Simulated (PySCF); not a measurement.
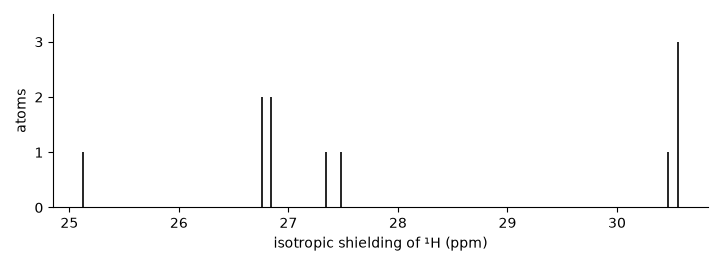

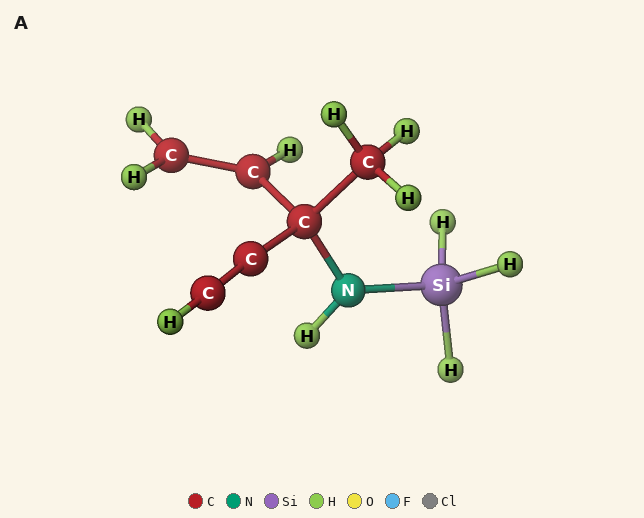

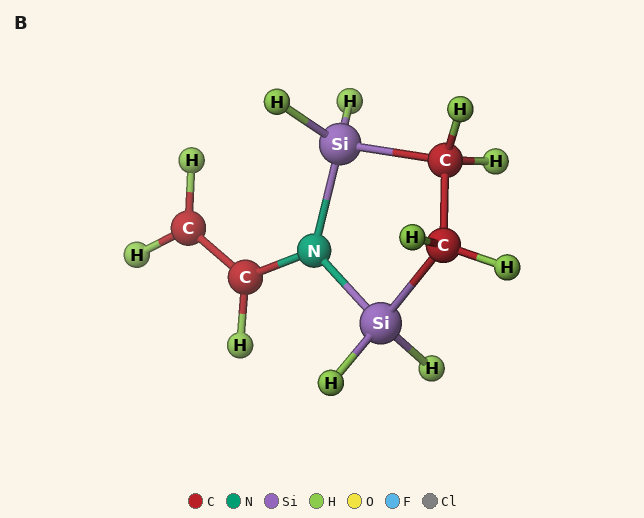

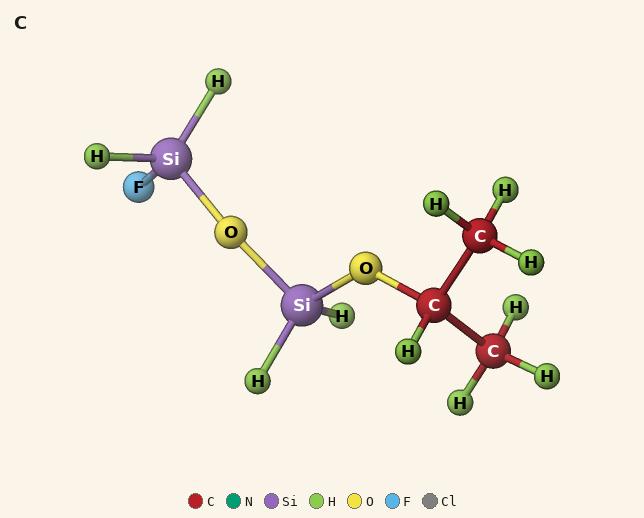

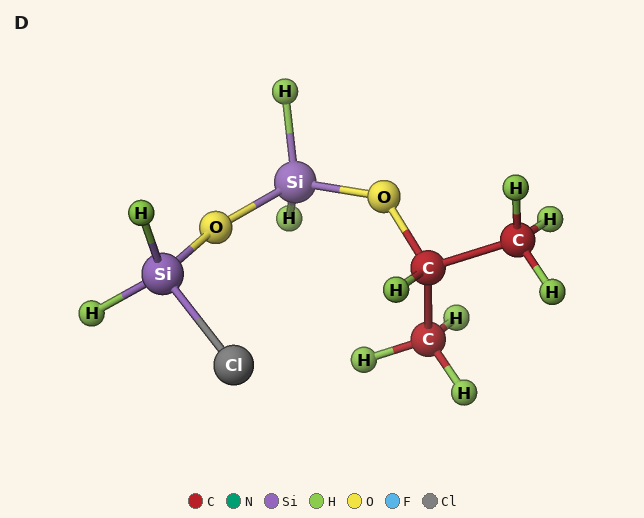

The sticks are computed shieldings of one of the molecules, for one fixed geometry (GFN2-xTB) with near-equal lines merged to their mean. Low shielding means a high chemical shift. Method: GIAO PBE0/pcSseg-1 NMR shielding, non-relativistic, gas phase (PySCF 2.14.0).

> Which molecule gives this pattern?

B, `C=CN1[SiH2]CC[SiH2]1`. Its 11 H atoms give lines at 25.12, 26.76 (2 atoms), 26.84 (2 atoms), 27.34, 27.48, 30.47, 30.56 (3 atoms) ppm.

The geometry is semi-empirical. Around Si such bond lengths and angles can be off by a tenth of an ångström or more and by several degrees, and values that hang on the shape move with them.

Cost: 4 timed runs behind this (PBE0/pcSseg-1 NMR shielding; inputs of 18 to 19 atoms) took 33 to 45 s of wall time each, on one thread of Arm Neoverse V1. The hosts were shared, so the times are rough.
